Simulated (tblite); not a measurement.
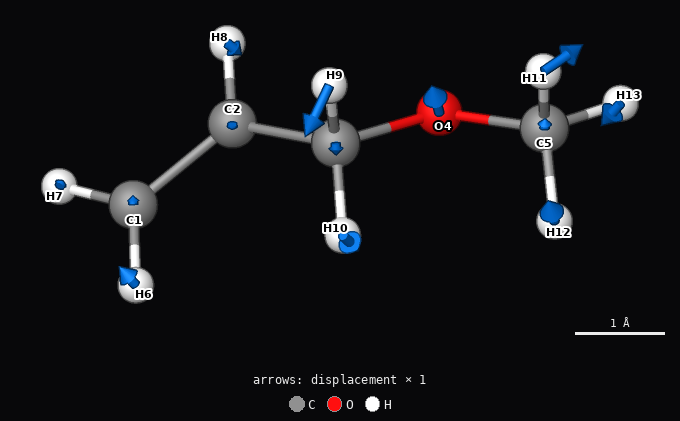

A relaxation of C$_{4}$H$_{8}$O (charge +1, multiplicity 2). The starting structure is drawn; blue arrows show the displacements, at their true length. The two geometries are superimposed by the best rigid fit.

The picture is a ball-and-stick view, seen at a tilt.

All numbers below come from tblite, GFN2-xTB geometry optimisation, gas phase. 

Question: What did the optimiser do to the structure, and how much energy did it gain?

Answer: The atom that moves furthest after the best rigid fit is an H atom (0.66 Å). Largest moves by element: H 0.66 Å, O 0.52 Å, C 0.15 Å. Some distances before and after: C–C 1.445 → 1.339 Å, C–O 1.423 → 1.371 Å, C–O 1.413 → 1.390 Å, C–H 1.097 → 1.117 Å. Bond angles that change, for instance: C–O–C 112.9° → 120.7°, H–C–H 109.1° → 103.7°, C–C–H 109.4° → 104.7°. Among other motions, groups turn about C–O by about 65°, C–C by about 35°, C–O by about 25°. After 82 geometry steps the energy has fallen by 0.469 eV.

Timing: the GFN2-xTB geometry optimisation behind this (13 atoms in its input) needed 0.25 s of wall time on one thread of Arm Neoverse V2, with a peak memory of 0.18 GiB. The host was shared with other jobs, which can slow a run.
